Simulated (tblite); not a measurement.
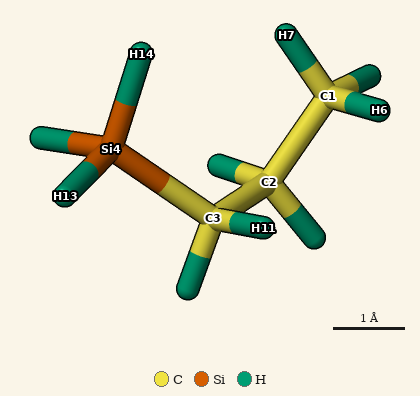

Figure 1. The structure as given in the input (stick view, seen at a tilt; atoms are numbered from 1 in the order of the input). Bond lengths as drawn: C–C 1.52 to 1.54 Å, C–H 1.08 to 1.11 Å, C–Si 1.85 Å and H–Si 1.47 to 1.50 Å.

# Run report: C3H10Si, geometry relaxation

- system: C3H10Si, SMILES CCC[SiH3]
- method: GFN2-xTB geometry optimisation, gas phase (tblite 0.8.0)

**Log**
```
step      E/eV     max force
  0    -360.35472    1.457
  1    -360.40169    0.468
  2    -360.40738    0.132
  3    -360.40946    0.086
  4    -360.41056    0.112
  5    -360.41214    0.114
  6    -360.41325    0.140
  7    -360.41435    0.106
  8    -360.41528    0.089
  9    -360.41609    0.083
 10    -360.41668    0.076
 11    -360.41718    0.059
 12    -360.41767    0.056
 13    -360.41817    0.066
 14    -360.41865    0.058
 15    -360.41907    0.056
 16    -360.41945    0.048
 17    -360.41979    0.047
 18    -360.42007    0.040
 19    -360.42007    0.040
 20    -360.42020    0.035
 21    -360.42044    0.032
 22    -360.42052    0.032
 23    -360.42073    0.036
 24    -360.42086    0.034
 25    -360.42099    0.031
 26    -360.42111    0.034
 27    -360.42125    0.029
 28    -360.42138    0.025
 29    -360.42149    0.026
 30    -360.42162    0.029
 31    -360.42176    0.035
 32    -360.42190    0.030
 33    -360.42202    0.030
 34    -360.42212    0.032
 35    -360.42224    0.034
 36    -360.42241    0.032
 37    -360.42258    0.030
 38    -360.42269    0.021
 39    -360.42277    0.021
 40    -360.42285    0.025
 41    -360.42296    0.025
 42    -360.42306    0.026
 43    -360.42313    0.024
 44    -360.42319    0.019
 45    -360.42326    0.021
 46    -360.42334    0.025
 47    -360.42342    0.025
 48    -360.42350    0.024
 49    -360.42360    0.033
 50    -360.42372    0.033
 51    -360.42384    0.029
 52    -360.42391    0.018
 53    -360.42395    0.017
 54    -360.42401    0.023
 55    -360.42412    0.036
 56    -360.42433    0.054
 57    -360.42460    0.055
 58    -360.42485    0.052
 59    -360.42504    0.042
 60    -360.42524    0.048
 61    -360.42548    0.048
 62    -360.42575    0.044
 63    -360.42595    0.034
 64    -360.42611    0.036
 65    -360.42628    0.040
 66    -360.42650    0.049
 67    -360.42671    0.036
 68    -360.42686    0.031
 69    -360.42698    0.027
 70    -360.42711    0.037
 71    -360.42728    0.039
 72    -360.42741    0.033
 73    -360.42746    0.028
 74    -360.42756    0.021
 75    -360.42762    0.022
 76    -360.42772    0.020
 77    -360.42782    0.023
 78    -360.42792    0.028
 79    -360.42800    0.028
 80    -360.42809    0.026
 81    -360.42818    0.023
 82    -360.42827    0.021
 83    -360.42833    0.021
 84    -360.42838    0.021
 85    -360.42845    0.017
 86    -360.42850    0.013
 87    -360.42853    0.008
 88    -360.42854    0.007
 89    -360.42854    0.006
 90    -360.42855    0.006
 91    -360.42856    0.009
 92    -360.42856    0.005
 93    -360.42857    0.004
```

**Trajectory as extended XYZ (Å, eV, eV/Å), 12 frames, from step=0 to step=93**
```
14
Properties=species:S:1:pos:R:3:forces:R:3 step=0 energy=-360.35472
C    -1.6698    0.4575    0.2693   -0.6380   0.2470   0.1040
C    -0.8350   -0.5763   -0.4589    0.5180  -0.3030   0.5830
C     0.5922   -0.0965   -0.7838   -0.8230   0.1110  -0.7890
Si    1.8037    0.0545    0.6124    0.5810  -0.1600   1.3260
H    -2.6972    0.0801    0.4183    0.4160   0.1300  -0.0840
H    -1.7456    1.3851   -0.3139    0.0870  -0.2540   0.1490
H    -1.2733    0.7024    1.2543    0.1130  -0.0540  -0.1320
H    -1.3317   -0.8336   -1.3828   -0.1960  -0.0830  -0.3700
H    -0.7866   -1.5017    0.1513    0.0360   0.4030  -0.2410
H     1.0093   -0.7967   -1.5068    0.0390  -0.0460  -0.1600
H     0.5174    0.8719   -1.3026   -0.0240  -0.2250   0.0410
H     1.9471   -1.2681    1.3029   -0.0550   0.4510  -0.2460
H     3.1253    0.4692    0.1116   -0.1610  -0.0420  -0.0030
H     1.3434    1.0519    1.6067    0.1070  -0.1770  -0.1790
14
Properties=species:S:1:pos:R:3:forces:R:3 step=8 energy=-360.41528
C    -1.6718    0.4585    0.2718    0.0260   0.0160  -0.0050
C    -0.8301   -0.5783   -0.4614   -0.0480  -0.0230   0.0160
C     0.5798   -0.0975   -0.8016   -0.0300   0.0200  -0.0210
Si    1.7961    0.0529    0.6529   -0.0100  -0.0210   0.0300
H    -2.6841    0.0830    0.4185    0.0550   0.0210   0.0280
H    -1.7323    1.3768   -0.3089    0.0070   0.0150   0.0000
H    -1.2447    0.6952    1.2436    0.0100  -0.0180  -0.0160
H    -1.3483   -0.8413   -1.3895    0.0160  -0.0220   0.0110
H    -0.7677   -1.4809    0.1482   -0.0090  -0.0720   0.0030
H     1.0061   -0.7925   -1.5288    0.0330  -0.0220   0.0020
H     0.5026    0.8608   -1.3157    0.0080   0.0810  -0.0350
H     1.9437   -1.2534    1.3059   -0.0460   0.0510  -0.0010
H     3.0976    0.4611    0.1167   -0.0090   0.0110  -0.0020
H     1.3523    1.0551    1.6260   -0.0030  -0.0350  -0.0110
14
Properties=species:S:1:pos:R:3:forces:R:3 step=16 energy=-360.41945
C    -1.6545    0.4571    0.2728    0.0010   0.0060   0.0070
C    -0.8294   -0.5866   -0.4686   -0.0400  -0.0100   0.0150
C     0.5744   -0.0916   -0.8131   -0.0150  -0.0220  -0.0050
Si    1.7772    0.0583    0.6519    0.0070  -0.0080   0.0300
H    -2.6673    0.0949    0.4400    0.0170  -0.0030   0.0090
H    -1.7134    1.3764   -0.3070    0.0030  -0.0030   0.0000
H    -1.2091    0.6891    1.2374    0.0120  -0.0070  -0.0100
H    -1.3548   -0.8604   -1.3893    0.0110   0.0440  -0.0150
H    -0.7622   -1.4913    0.1392    0.0220  -0.0200   0.0230
H     1.0149   -0.7851   -1.5327    0.0160  -0.0210  -0.0300
H     0.4932    0.8672   -1.3292   -0.0060   0.0140  -0.0010
H     1.9080   -1.2399    1.3182   -0.0230  -0.0160  -0.0110
H     3.0784    0.4643    0.1192    0.0300   0.0120  -0.0050
H     1.3439    1.0472    1.6392   -0.0330   0.0330  -0.0060
14
Properties=species:S:1:pos:R:3:forces:R:3 step=25 energy=-360.42099
C    -1.6477    0.4559    0.2756   -0.0040   0.0020   0.0190
C    -0.8277   -0.5894   -0.4678   -0.0190   0.0100  -0.0080
C     0.5754   -0.0956   -0.8157    0.0080   0.0030   0.0080
Si    1.7729    0.0598    0.6537    0.0130  -0.0010   0.0040
H    -2.6591    0.0944    0.4495   -0.0030  -0.0080   0.0090
H    -1.7102    1.3740   -0.3060    0.0100  -0.0070   0.0090
H    -1.1965    0.6871    1.2367    0.0140   0.0140   0.0130
H    -1.3540   -0.8488   -1.3910   -0.0090  -0.0250  -0.0150
H    -0.7597   -1.4964    0.1381   -0.0040   0.0050  -0.0200
H     1.0152   -0.7879   -1.5379    0.0090  -0.0020  -0.0030
H     0.4905    0.8649   -1.3286    0.0050   0.0030  -0.0130
H     1.8929   -1.2428    1.3149   -0.0130   0.0110   0.0040
H     3.0784    0.4661    0.1271    0.0040   0.0000   0.0110
H     1.3289    1.0582    1.6294   -0.0100  -0.0040  -0.0160
14
Properties=species:S:1:pos:R:3:forces:R:3 step=33 energy=-360.42202
C    -1.6409    0.4535    0.2833   -0.0020   0.0040   0.0070
C    -0.8274   -0.5889   -0.4729   -0.0110   0.0150   0.0040
C     0.5773   -0.0967   -0.8217   -0.0010  -0.0110   0.0010
Si    1.7697    0.0611    0.6517   -0.0090   0.0040   0.0000
H    -2.6496    0.0891    0.4686    0.0030   0.0030  -0.0050
H    -1.7094    1.3731   -0.2953   -0.0070  -0.0100  -0.0010
H    -1.1819    0.6880    1.2404    0.0210  -0.0210  -0.0030
H    -1.3591   -0.8433   -1.3956    0.0060   0.0090   0.0030
H    -0.7614   -1.5019    0.1248    0.0140   0.0190  -0.0110
H     1.0173   -0.7923   -1.5403    0.0060  -0.0040  -0.0150
H     0.4967    0.8630   -1.3376   -0.0090  -0.0140  -0.0050
H     1.8753   -1.2394    1.3188   -0.0060   0.0140   0.0130
H     3.0849    0.4644    0.1471   -0.0080  -0.0090  -0.0040
H     1.3078    1.0700    1.6066    0.0050   0.0020   0.0170
14
Properties=species:S:1:pos:R:3:forces:R:3 step=42 energy=-360.42306
C    -1.6306    0.4492    0.2915   -0.0060   0.0060  -0.0010
C    -0.8265   -0.5870   -0.4831   -0.0160   0.0110   0.0170
C     0.5789   -0.0982   -0.8328   -0.0100  -0.0060   0.0100
Si    1.7582    0.0674    0.6520   -0.0060  -0.0020  -0.0070
H    -2.6362    0.0827    0.4894    0.0130  -0.0030   0.0010
H    -1.7110    1.3723   -0.2797    0.0070  -0.0020   0.0020
H    -1.1539    0.6755    1.2422   -0.0090  -0.0110  -0.0100
H    -1.3651   -0.8306   -1.4050    0.0140   0.0020   0.0160
H    -0.7573   -1.5034    0.1084   -0.0040  -0.0060  -0.0250
H     1.0189   -0.7998   -1.5460    0.0150   0.0020   0.0030
H     0.4987    0.8569   -1.3569    0.0050  -0.0020   0.0070
H     1.8487   -1.2237    1.3395   -0.0090   0.0040  -0.0010
H     3.0822    0.4543    0.1594   -0.0060  -0.0010  -0.0090
H     1.2944    1.0837    1.5991    0.0110   0.0100  -0.0030
14
Properties=species:S:1:pos:R:3:forces:R:3 step=50 energy=-360.42372
C    -1.6235    0.4441    0.2982   -0.0030  -0.0110   0.0000
C    -0.8264   -0.5872   -0.4903   -0.0260   0.0060   0.0080
C     0.5797   -0.0997   -0.8347   -0.0160  -0.0050   0.0030
Si    1.7490    0.0743    0.6549    0.0060  -0.0030  -0.0060
H    -2.6270    0.0750    0.5026    0.0100   0.0150  -0.0110
H    -1.7061    1.3718   -0.2666   -0.0010  -0.0260   0.0200
H    -1.1391    0.6624    1.2471   -0.0120  -0.0100  -0.0170
H    -1.3676   -0.8171   -1.4138    0.0070   0.0090  -0.0020
H    -0.7610   -1.5140    0.0856    0.0010   0.0140  -0.0010
H     1.0269   -0.8038   -1.5405    0.0050  -0.0040  -0.0070
H     0.5028    0.8527   -1.3636    0.0000   0.0070   0.0000
H     1.8186   -1.2104    1.3549    0.0040  -0.0040   0.0110
H     3.0736    0.4441    0.1541    0.0250  -0.0030  -0.0010
H     1.2994    1.1072    1.5899    0.0000   0.0170   0.0020
14
Properties=species:S:1:pos:R:3:forces:R:3 step=59 energy=-360.42504
C    -1.6211    0.4247    0.3122    0.0220   0.0040   0.0060
C    -0.8324   -0.5868   -0.5073    0.0010   0.0030   0.0000
C     0.5786   -0.0998   -0.8345   -0.0020  -0.0090  -0.0120
Si    1.7458    0.0905    0.6569   -0.0150  -0.0020  -0.0090
H    -2.6266    0.0599    0.5160    0.0290   0.0120  -0.0270
H    -1.6957    1.3679   -0.2261   -0.0230  -0.0030   0.0170
H    -1.1226    0.6102    1.2600   -0.0290   0.0090   0.0290
H    -1.3696   -0.7805   -1.4412   -0.0050  -0.0140   0.0070
H    -0.7760   -1.5310    0.0401    0.0100   0.0030  -0.0070
H     1.0310   -0.8098   -1.5310    0.0140  -0.0040  -0.0160
H     0.5069    0.8481   -1.3727    0.0010   0.0070   0.0090
H     1.7691   -1.1700    1.4038    0.0070   0.0100   0.0060
H     3.0867    0.4014    0.1537   -0.0100  -0.0170   0.0040
H     1.3252    1.1747    1.5479    0.0010   0.0010  -0.0070
14
Properties=species:S:1:pos:R:3:forces:R:3 step=67 energy=-360.42671
C    -1.6146    0.4045    0.3314    0.0110  -0.0050   0.0010
C    -0.8339   -0.5832   -0.5244    0.0310  -0.0090  -0.0140
C     0.5812   -0.1019   -0.8437    0.0080   0.0180   0.0050
Si    1.7375    0.1059    0.6560   -0.0100   0.0020  -0.0130
H    -2.6223    0.0374    0.5142   -0.0090   0.0020  -0.0060
H    -1.6859    1.3695   -0.1661    0.0050   0.0030  -0.0180
H    -1.1235    0.5515    1.2895    0.0040  -0.0100   0.0320
H    -1.3764   -0.7437   -1.4613   -0.0080  -0.0020  -0.0070
H    -0.7831   -1.5465   -0.0116    0.0090   0.0010   0.0250
H     1.0397   -0.8134   -1.5367   -0.0210   0.0200   0.0210
H     0.5134    0.8461   -1.3830    0.0090  -0.0010   0.0010
H     1.7166   -1.1123    1.4692   -0.0210  -0.0020   0.0000
H     3.0971    0.3333    0.1594   -0.0030  -0.0020  -0.0100
H     1.3534    1.2522    1.4850   -0.0060  -0.0150  -0.0160
14
Properties=species:S:1:pos:R:3:forces:R:3 step=76 energy=-360.42772
C    -1.6106    0.3943    0.3415    0.0080  -0.0040  -0.0050
C    -0.8302   -0.5811   -0.5288    0.0080  -0.0090  -0.0060
C     0.5832   -0.0963   -0.8482    0.0020   0.0010   0.0020
Si    1.7343    0.1113    0.6538   -0.0080   0.0090  -0.0050
H    -2.6222    0.0290    0.5073   -0.0040   0.0080  -0.0030
H    -1.6719    1.3681   -0.1404    0.0060   0.0020   0.0080
H    -1.1279    0.5176    1.3079    0.0030   0.0020   0.0010
H    -1.3775   -0.7315   -1.4648    0.0030  -0.0110  -0.0010
H    -0.7749   -1.5493   -0.0251    0.0040   0.0020   0.0070
H     1.0408   -0.8095   -1.5389   -0.0060   0.0120   0.0010
H     0.5185    0.8512   -1.3890   -0.0070  -0.0080   0.0070
H     1.6770   -1.0859    1.4973   -0.0100   0.0070  -0.0160
H     3.0997    0.2982    0.1553   -0.0050  -0.0040   0.0110
H     1.3608    1.2836    1.4500    0.0080  -0.0060  -0.0030
14
Properties=species:S:1:pos:R:3:forces:R:3 step=84 energy=-360.42838
C    -1.6067    0.3885    0.3453    0.0080  -0.0060  -0.0020
C    -0.8273   -0.5849   -0.5287    0.0140   0.0030  -0.0050
C     0.5817   -0.0917   -0.8527    0.0110   0.0090  -0.0060
Si    1.7299    0.1182    0.6499   -0.0020  -0.0010   0.0040
H    -2.6238    0.0328    0.4976    0.0010   0.0040   0.0020
H    -1.6531    1.3706   -0.1215    0.0040  -0.0120  -0.0130
H    -1.1303    0.4951    1.3170   -0.0030  -0.0060   0.0040
H    -1.3744   -0.7406   -1.4641   -0.0130  -0.0020   0.0160
H    -0.7627   -1.5516   -0.0227   -0.0130   0.0080  -0.0050
H     1.0413   -0.7994   -1.5471    0.0000  -0.0020   0.0030
H     0.5103    0.8562   -1.3909   -0.0120   0.0080  -0.0020
H     1.6425   -1.0713    1.5003    0.0000  -0.0040   0.0040
H     3.1026    0.2747    0.1621   -0.0030   0.0020   0.0060
H     1.3694    1.3030    1.4332    0.0070  -0.0020  -0.0050
14
Properties=species:S:1:pos:R:3:forces:R:3 step=93 energy=-360.42857
C    -1.6033    0.3847    0.3478    0.0000   0.0000   0.0010
C    -0.8260   -0.5863   -0.5302    0.0010  -0.0010   0.0010
C     0.5812   -0.0893   -0.8556    0.0010   0.0010   0.0000
Si    1.7271    0.1206    0.6493    0.0010   0.0000   0.0010
H    -2.6223    0.0331    0.4966   -0.0010   0.0010   0.0000
H    -1.6440    1.3680   -0.1168   -0.0010  -0.0010  -0.0010
H    -1.1289    0.4848    1.3212    0.0020   0.0010   0.0000
H    -1.3781   -0.7400   -1.4628    0.0020  -0.0010   0.0010
H    -0.7606   -1.5540   -0.0269   -0.0030  -0.0020   0.0000
H     1.0429   -0.7957   -1.5499   -0.0010   0.0020  -0.0030
H     0.5047    0.8589   -1.3928    0.0010   0.0010   0.0000
H     1.6277   -1.0637    1.5061    0.0000   0.0010   0.0010
H     3.1033    0.2651    0.1682   -0.0010  -0.0010  -0.0010
H     1.3755    1.3134    1.4238   -0.0010  -0.0010   0.0000
```

This output came from the following input.

**Input file**
```
{"job": {"xc": "GFN2-xTB", "basis": "xTB", "kind": "relax"}, "charge": 0, "multiplicity": 1}
C     -1.669800     0.457500     0.269300
C     -0.835000    -0.576300    -0.458900
C      0.592200    -0.096500    -0.783800
Si     1.803700     0.054500     0.612400
H     -2.697200     0.080100     0.418300
H     -1.745600     1.385100    -0.313900
H     -1.273300     0.702400     1.254300
H     -1.331700    -0.833600    -1.382800
H     -0.786600    -1.501700     0.151300
H      1.009300    -0.796700    -1.506800
H      0.517400     0.871900    -1.302600
H      1.947100    -1.268100     1.302900
H      3.125300     0.469200     0.111600
H      1.343400     1.051900     1.606700
```

The first line tells a small driver script what to run in tblite; the rest is the geometry in Å.

Launch command:
```bash
OMP_NUM_THREADS=1 python <driver script> task.json out
```

**Key numbers**

| quantity | value |
| --- | --- |
| outcome | converged |
| total energy | −360.4286 eV |
| hardware | 1 CPU thread, shared host |
| peak memory | 0.18 GiB |

The GFN2-xTB geometry optimisation behind this (14 atoms in its input) took 0.24 s of wall time on one thread of Intel Xeon 6975P-C. The machine was shared, so the time is rough.
